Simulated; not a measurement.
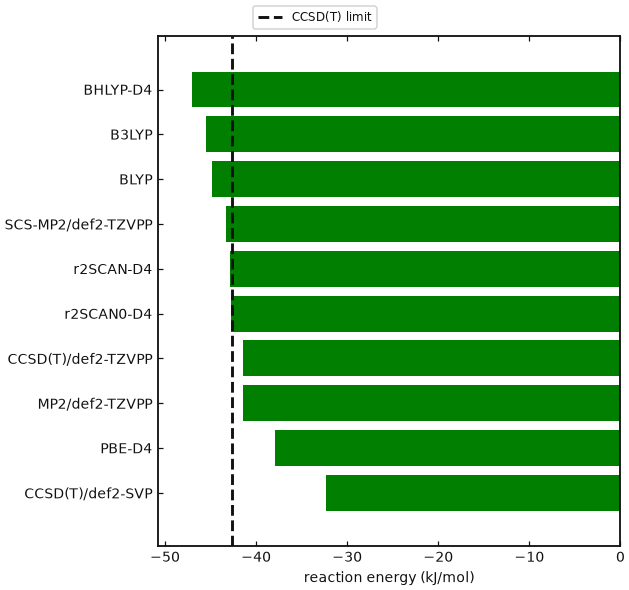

Electronic reaction energy of AlSiNH₆O ([OH][AlH][NH][SiH3]) + BN₂H₅O (NB(N)O) → BSiN₂H₇O (NB(N)O[SiH3]) + AlNH₄O ([NH2][AlH][OH]) (SMILES in brackets) at several levels (functionals in def2-TZVPP unless a basis is named), isolated molecules at PBE0-D4 triple-zeta geometries, minima by their frequencies, no zero-point or thermal terms. The line is frozen-core CCSD(T) at the basis limit (MP2 extrapolated from triple and quadruple zeta, plus CCSD(T) less MP2 in a smaller set). No dispersion term is added to B3LYP and BLYP. The distance of SCS-MP2/def2-TZVPP, CCSD(T)/def2-TZVPP, MP2/def2-TZVPP and CCSD(T)/def2-SVP to the limit includes basis error.

**What range do the values span, the line included?**

From −47.0 kJ/mol (BHLYP-D4) to −32.3 kJ/mol (CCSD(T)/def2-SVP).

**Give the values.**

| level | kJ/mol | less CCSD(T) limit |
| --- | --- | --- |
| BHLYP-D4 | −47.0 | −4.4 |
| B3LYP | −45.5 | −2.9 |
| BLYP | −44.9 | −2.2 |
| SCS-MP2/def2-TZVPP | −43.3 | −0.6 |
| r2SCAN-D4 | −42.9 | −0.3 |
| r2SCAN0-D4 | −42.8 | −0.2 |
| CCSD(T)/def2-TZVPP | −41.4 | 1.2 |
| MP2/def2-TZVPP | −41.4 | 1.2 |
| PBE-D4 | −37.9 | 4.7 |
| CCSD(T)/def2-SVP | −32.3 | 10.3 |
| CCSD(T) limit | −42.6 | 0.0 |

Note: one conformer of each flexible molecule.
